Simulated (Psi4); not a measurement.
Property calculation, with input and output: SiH3Br

The run: property calculation of SiH3Br, SMILES [H][Si]([H])([H])Br. Method and program: B97-D3(BJ)/aug-cc-pVTZ-DK, RKS, DKH2 (Psi4 1.11).

The geometry comes from this level: GFN2-xTB.

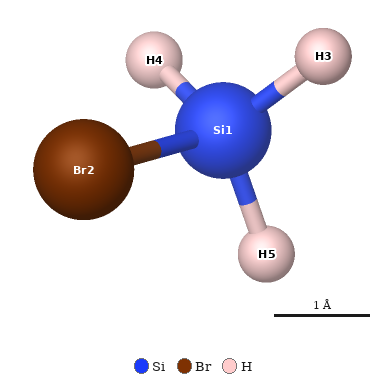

**Figure 1.** The input geometry (ball-and-stick view, seen at a tilt; atoms are numbered from 1 in the order of the input).

Summary

| quantity | value |
| --- | --- |
| outcome | converged |
| total energy | −2899.366078 hartree |
| dispersion energy | −0.008374 hartree |
| basis functions | 178 |
| HOMO | −7.07 eV |
| LUMO | −1.27 eV |
| dipole moment | 1.53 D |
| hardware | 1 thread of Intel Xeon (Granite Rapids), 128 GiB of memory available, shared host |
| wall time | 11 s |
| peak memory | 1.2 GiB |

Remarks

Settings noted for this run: df_basis_scf set to def2-universal-jfit; print set to 2.

Input (job.inp)
```
memory 1600 MB

molecule molecule1 {
  0 1
  Si
  Br 1 2.210396
  H 1 1.453598 2 105.55095
  H 1 1.45351 3 113.03313 2 114.95651
  H 1 1.453458 4 113.04727 3 -130.02974
}

set {
  basis aug-cc-pVTZ-DK
  reference rks
  df_basis_scf def2-universal-jfit
  print 2
  relativistic dkh
  dkh_order 2
}

e_tot, wfn = energy('b97-d3bj', return_wfn=True)
oeprop(wfn, 'NO_OCCUPATIONS', 'MULTIPOLE(3)')
```

Launch command:
```bash
psi4 -i job.inp -o job.out -n 1
```

The program's output
```
Psi4 1.11 release

Relativistic analytic gradients are not implemented yet, re-routing to finite differences.

   => Loading Basis Set <=

    Name: AUG-CC-PVTZ-DK
    Role: ORBITAL
    Keyword: BASIS

   => B97-D3BJ: Empirical Dispersion <=

        s6 =       1.000000
        s8 =       2.260900
        a1 =       0.554500
        a2 =       3.229700

         ---------------------------------------------------------
                                   SCF
                              RKS Reference
                        1 Threads,   1525 MiB Core
         ---------------------------------------------------------

  ==> Geometry <==

    Molecular point group: c1
    Full point group: C1

    Geometry (in Angstrom), charge = 0, multiplicity = 1:

       Center              X                  Y                   Z               Mass
    ------------   -----------------  -----------------  -----------------  -----------------
         SI           0.000006726753    -0.000012779631    -1.576240483119    27.976926534650
         BR           0.000006726753    -0.000012779631     0.634155516881    78.918337600000
         H            0.000006726753     1.400372532424    -1.965943092018     1.007825032230
         H           -1.212730483823    -0.699208818247    -1.967500853931     1.007825032230
         H            1.212010282002    -0.699808238743    -1.968508064286     1.007825032230

  Running in c1 symmetry.

  Rotational constants: A =      2.84500  B =      0.14544  C =      0.14544 [cm^-1]
  Rotational constants: A =  85290.88091  B =   4360.05229  C =   4360.03609 [MHz]
  Nuclear repulsion =  152.061522797583905

  Charge       = 0
  Multiplicity = 1
  Electrons    = 52
  Nalpha       = 26
  Nbeta        = 26

  ==> Algorithm <==

  SCF Algorithm Type is DF.
  DIIS enabled.
  MOM disabled.
  Fractional occupation disabled.
  Guess Type is SAD.
  Energy threshold   = 1.00e-06
  Density threshold  = 1.00e-06
  Integral threshold = 1.00e-12

  ==> Primary Basis <==

  -AO BASIS SET INFORMATION:
    Name                   = AUG-CC-PVTZ-DK
    Blend                  = AUG-CC-PVTZ-DK
    Total number of shells = 62
    Number of primitives   = 220
    Number of AO           = 203
    Number of SO           = 178
    Maximum AM             = 3
    Spherical Harmonics    = TRUE

  -Contraction Scheme:
    Atom   Type   All Primitives // Shells:
   ------ ------ --------------------------
       1    SI     42s 17p 3d 2f // 6s 5p 3d 2f
       2    BR     75s 36p 10d 2f // 7s 6p 4d 2f
       3     H     6s 3p 2d // 4s 3p 2d
       4     H     6s 3p 2d // 4s 3p 2d
       5     H     6s 3p 2d // 4s 3p 2d

  ==> DFT Potential <==

   => LibXC <=

    Version 7.1.2

   => Composite Functional: B97-D3BJ <=

    B97-D3BJ GGA Exchange-Correlation Functional

    Deriv               =              1
    GGA                 =           TRUE
    Meta                =          FALSE

    Exchange Hybrid     =          FALSE
    MP2 Hybrid          =          FALSE

   => Exchange-Correlation Functionals <=

    1.0000       Becke 97-D

   => LibXC Density Thresholds  <==

    XC_GGA_XC_B97_D:  1.00E-14

   => XC_GGA_XC_B97_D Functional <=

    Becke 97-D
    GGA   =           TRUE
    Meta  =          FALSE
    LRC   =          FALSE
    Alpha =   1.000000E+00
    Omega =   0.000000E+00

   => Molecular Quadrature <=

    Radial Scheme          =       TREUTLER
    Pruning Scheme         =           NONE
    Nuclear Scheme         =       TREUTLER

    Blocking Scheme        =         OCTREE
    BS radius alpha        =              1
    Pruning alpha          =              1
    Radial Points          =             75
    Spherical Points       =            302
    Total Points           =         110289
    Total Blocks           =            902
    Max Points             =            256
    Max Functions          =            178
    Weights Tolerance      =       1.00E-15

   => Loading Basis Set <=

    Name: DEF2-UNIVERSAL-JFIT
    Role: JKFIT
    Keyword: DF_BASIS_SCF

   => Loading Basis Set <=

    Name: (AUG-CC-PVTZ-DK AUX)
    Role: DECON
    Keyword: BASIS_RELATIVISTIC

  ==> Integral Setup <==

  DFHelper Memory: AOs need 0.040 GiB; user supplied 0.593 GiB.
  SCF_SUBTYPE=INCORE selected. In-core MEM_DF algorithm will be used.
  Using in-core AOs.

  ==> MemDFJK: Density-Fitted J/K Matrices <==

    J tasked:                   Yes
    K tasked:                    No
    wK tasked:                   No
    Memory [MiB]:               607
    Algorithm:                 Core
    Schwarz Cutoff:           1E-12
    Mask sparsity (%):       0.0000
    Fitting Condition:        1E-10

   => Auxiliary Basis Set <=

  -AO BASIS SET INFORMATION:
    Name                   = DEF2-UNIVERSAL-JFIT
    Blend                  = DEF2-UNIVERSAL-JFIT
    Total number of shells = 50
    Number of primitives   = 84
    Number of AO           = 172
    Number of SO           = 142
    Maximum AM             = 4
    Spherical Harmonics    = TRUE

  -Contraction Scheme:
    Atom   Type   All Primitives // Shells:
   ------ ------ --------------------------
       1    SI     14s 5p 5d 2f 1g // 8s 4p 3d 1f 1g
       2    BR     19s 5p 5d 3f 1g // 8s 4p 3d 2f 1g
       3     H     5s 2p 1d // 3s 1p 1d
       4     H     5s 2p 1d // 3s 1p 1d
       5     H     5s 2p 1d // 3s 1p 1d

  Cached 100.0% of DFT collocation blocks in 0.525 [GiB].

    Computing 2-order Douglas-Kroll-Hess integrals.
    Adding Douglas-Kroll-Hess corrections to the potential integrals.
  Minimum eigenvalue in the overlap matrix is 3.3562353702E-05.
  Reciprocal condition number of the overlap matrix is 3.6763136112E-06.
    Using symmetric orthogonalization.

  ==> Pre-Iterations <==

  SCF Guess: Superposition of Atomic Densities via on-the-fly atomic UHF (no occupation information).

   -------------------------
    Irrep   Nso     Nmo
   -------------------------
     A        178     178
   -------------------------
    Total     178     178
   -------------------------

  ==> Iterations <==

                           Total Energy        Delta E     RMS |[F,P]|

   @DF-RKS iter SAD: -2897.31766986356843   -2.89732e+03   0.00000e+00
   @DF-RKS iter   1: -2898.86026919044070   -1.54260e+00   8.95411e-03 ADIIS/DIIS
   @DF-RKS iter   2: -2898.69622232710253    1.64047e-01   9.73851e-03 ADIIS/DIIS
   @DF-RKS iter   3: -2899.34420478098400   -6.47982e-01   9.48644e-04 ADIIS/DIIS
   @DF-RKS iter   4: -2899.35995071168782   -1.57459e-02   5.41778e-04 ADIIS/DIIS
   @DF-RKS iter   5: -2899.36543836361716   -5.48765e-03   1.79912e-04 ADIIS/DIIS
   @DF-RKS iter   6: -2899.36607608794520   -6.37724e-04   8.32128e-06 DIIS
   @DF-RKS iter   7: -2899.36607770265255   -1.61471e-06   3.06042e-06 DIIS
   @DF-RKS iter   8: -2899.36607789972322   -1.97071e-07   7.61612e-07 DIIS
  Energy and wave function converged.

  ==> Post-Iterations <==

   Electrons on quadrature grid:
      Ntotal   =   51.9999985432 ; deviation = -1.457e-06

    Orbital Energies [Eh]
    ---------------------

    Doubly Occupied:

       1A   -488.829416     2A    -65.583174     3A    -63.790642
       4A    -56.303592     5A    -56.300696     6A    -56.300696
       7A     -8.754023     8A     -6.391979     9A     -6.384480
      10A     -6.384478    11A     -5.152210    12A     -3.545205
      13A     -3.540595    14A     -3.540594    15A     -2.482541
      16A     -2.480527    17A     -2.480526    18A     -2.474632
      19A     -2.474610    20A     -0.736913    21A     -0.504014
      22A     -0.345489    23A     -0.345453    24A     -0.331827
      25A     -0.259889    26A     -0.259856

    Virtual:

      27A     -0.046621    28A     -0.019551    29A      0.004369
      30A      0.004433    31A      0.020248    32A      0.020251
      33A      0.025317    34A      0.035779    35A      0.058851
      36A      0.058874    37A      0.073705    38A      0.073713
      39A      0.074739    40A      0.088094    41A      0.088106
      42A      0.097747    43A      0.131145    44A      0.149842
      45A      0.149851    46A      0.167031    47A      0.167051
      48A      0.167745    49A      0.199949    50A      0.206811
      51A      0.206829    52A      0.211488    53A      0.230854
      54A      0.230907    55A      0.277486    56A      0.281582
      57A      0.281643    58A      0.295602    59A      0.316327
      60A      0.316341    61A      0.368348    62A      0.368378
      63A      0.381082    64A      0.408525    65A      0.422557
      66A      0.422641    67A      0.431768    68A      0.439426
      69A      0.439459    70A      0.473357    71A      0.485894
      72A      0.496415    73A      0.496436    74A      0.500725
      75A      0.501233    76A      0.501315    77A      0.510124
      78A      0.510128    79A      0.626726    80A      0.640451
      81A      0.640494    82A      0.668328    83A      0.668342
      84A      0.699895    85A      0.730420    86A      0.753042
      87A      0.753363    88A      0.769255    89A      0.808182
      90A      0.808276    91A      0.828648    92A      0.841907
      93A      0.872683    94A      0.872913    95A      0.923521
      96A      0.942056    97A      0.942061    98A      0.952314
      99A      0.981801   100A      0.981908   101A      1.006516
     102A      1.006569   103A      1.106850   104A      1.106953
     105A      1.108767   106A      1.116148   107A      1.122856
     108A      1.122916   109A      1.129596   110A      1.133324
     111A      1.133373   112A      1.141199   113A      1.206936
     114A      1.212247   115A      1.212491   116A      1.233517
     117A      1.242241   118A      1.242604   119A      1.329477
     120A      1.448525   121A      1.448604   122A      1.475083
     123A      1.629376   124A      1.629442   125A      1.694855
     126A      1.694889   127A      1.702168   128A      1.753590
     129A      1.794342   130A      1.820293   131A      1.820345
     132A      1.924897   133A      1.924943   134A      1.959352
     135A      1.976167   136A      1.976215   137A      1.991274
     138A      1.998761   139A      2.099124   140A      2.099256
     141A      2.147516   142A      2.147595   143A      2.181927
     144A      2.218303   145A      2.218542   146A      2.280709
     147A      2.612850   148A      2.612897   149A      2.847387
     150A      3.147067   151A      3.147350   152A      3.185692
     153A      3.585072   154A      3.614882   155A      3.614948
     156A      3.655531   157A      3.726003   158A      3.726076
     159A      3.742449   160A      3.742591   161A      3.767598
     162A      3.868795   163A      3.868873   164A      3.970399
     165A      3.995924   166A      4.044215   167A      4.091253
     168A      4.093033   169A      4.093074   170A      4.284790
     171A      4.285423   172A      4.341898   173A      4.341980
     174A      4.465208   175A      4.619850   176A      4.728176
     177A      4.728328   178A      7.427693

    Final Occupation by Irrep:
              A
    DOCC [    26 ]
    NA   [    26 ]
    NB   [    26 ]

  @DF-RKS Final Energy: -2899.36607789972322

   => Energetics <=

    Nuclear Repulsion Energy =            152.0615227975839048
    One-Electron Energy =               -4331.6886760576780944
    Two-Electron Energy =                1396.6815185330990516
    DFT Exchange-Correlation Energy =    -116.4120695914804031
    Empirical Dispersion Energy =          -0.0083735812477812
    VV10 Nonlocal Energy =                  0.0000000000000000
    Total Energy =                      -2899.3660778997232228

Computation Completed

Properties will be evaluated at   0.000000,   0.000000,   0.000000 [a0]

Properties computed using the SCF density matrix

 Multipole Moments:

 ------------------------------------------------------------------------------------
     Multipole            Electronic (a.u.)      Nuclear  (a.u.)        Total (a.u.)
 ------------------------------------------------------------------------------------

 L = 1.  Multiply by 2.5417464519 to convert [e a0] to [Debye]
 Dipole X            :          0.0009377           -0.0007254            0.0002123
 Dipole Y            :         -0.0017597            0.0013781           -0.0003816
 Dipole Z            :         10.3087263          -10.9110437           -0.6023174
 Magnitude           :                                                    0.6023176

 ------------------------------------------------------------------------------------

	total time  =         10 seconds =       0.17 minutes

Properties will be evaluated at   0.000000,   0.000000,   0.000000 [a0]
OEProp: No title given, name of density matrix used for the following properties is 'SCF density'

 Multipole Moments:

 ------------------------------------------------------------------------------------
     Multipole            Electronic (a.u.)      Nuclear  (a.u.)        Total (a.u.)
 ------------------------------------------------------------------------------------

 L = 1.  Multiply by 2.5417464519 to convert [e a0] to [Debye]
 Dipole X            :          0.0009377           -0.0007254            0.0002123
 Dipole Y            :         -0.0017597            0.0013781           -0.0003816
 Dipole Z            :         10.3087263          -10.9110437           -0.6023174
 Magnitude           :                                                    0.6023176

 L = 2.  Multiply by 1.3450342976 to convert [e a0^2] to [Debye ang]
 Quadrupole XX       :        -35.3568686           10.4978027          -24.8590659
 Quadrupole XY       :          0.0005594           -0.0007625           -0.0002031
 Quadrupole XZ       :         -0.0017774            0.0006567           -0.0011207
 Quadrupole YY       :        -35.3575163           10.4977442          -24.8597721
 Quadrupole YZ       :          0.0013444            0.0007777            0.0021220
 Quadrupole ZZ       :       -238.4124722          215.9417738          -22.4706984
 Traceless XX        :         67.6854171          -68.4813042           -0.7958871
 Traceless YY        :         67.6847694          -68.4813627           -0.7965933
 Traceless ZZ        :       -135.3701865          136.9626669            1.5924804

 L = 3.  Multiply by 0.7117614979 to convert [e a0^3] to [Debye ang^2]
 Octupole XXX        :          0.0256068           -0.0214310            0.0041757
 Octupole XXY        :         14.6724801          -13.8768271            0.7956531
 Octupole XXZ        :         57.4352908          -39.0412114           18.3940794
 Octupole XYY        :         -0.0038664            0.0045719            0.0007055
 Octupole XYZ        :         -0.0079542            0.0086000            0.0006458
 Octupole XZZ        :         -0.0134426            0.0160043            0.0025618
 Octupole YYY        :        -14.7175745           13.9126000           -0.8049745
 Octupole YYZ        :         57.4099390          -39.0137230           18.3962161
 Octupole YZZ        :          0.0414487           -0.0454310           -0.0039823
 Octupole ZZZ        :        514.3368377         -463.9056268           50.4312108

 ------------------------------------------------------------------------------------
  Natural Orbital Occupations:

  Total Occupations:
  HONO-2 :   24  A    2.000
  HONO-1 :   25  A    2.000
  HONO-0 :   26  A    2.000
  LUNO+0 :   27  A    0.000
  LUNO+1 :   28  A    0.000
  LUNO+2 :   29  A    0.000
  LUNO+3 :   30  A    0.000

    Psi4 run time: 0:00:09.91
```

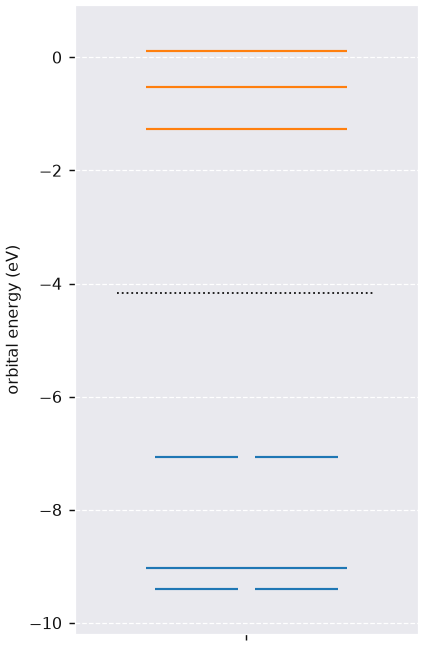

**Figure 2.** Orbital energies near the frontier; the dotted line parts filled from empty levels, and levels within 0.02 eV of each other stand side by side. Highest filled −7.07 eV, lowest empty −1.27 eV, 5.80 eV apart.
